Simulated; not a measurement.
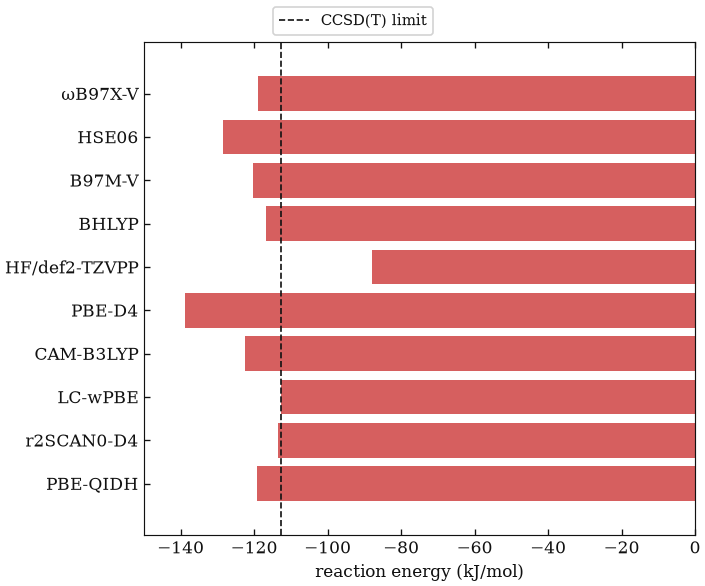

Electronic reaction energy of GaH₂OBr ([OH][GaH][Br]) + CH₃ ([CH3]) [doublet] → GaHOBr ([OH][Ga][Br]) [doublet] + CH₄ (C) (SMILES in brackets) at several levels (functionals in def2-TZVPP unless a basis is named), isolated molecules at PBE0-D4 triple-zeta geometries, minima by their frequencies, no zero-point or thermal terms. The line is frozen-core CCSD(T) at the basis limit (MP2 extrapolated from triple and quadruple zeta, plus CCSD(T) less MP2 in a smaller set). PBE-QIDH holds a correlation term that converges slowly with the basis, so part of the distance to the limit is basis error. No dispersion term is added to HSE06, BHLYP, CAM-B3LYP, LC-wPBE and PBE-QIDH.

> Which level comes closest to the line (CCSD(T) limit), and which misses most?

Closest LC-wPBE (−112.6 kJ/mol), against −112.8 kJ/mol; farthest PBE-D4 (−138.8 kJ/mol).

> What range do the values span, the line included?

From −138.8 kJ/mol (PBE-D4) to −87.8 kJ/mol (HF/def2-TZVPP).

Known limits of this run: no scalar relativity up to krypton; outer-core shells are correlated without core-valence functions, which makes the correlated values less sure.
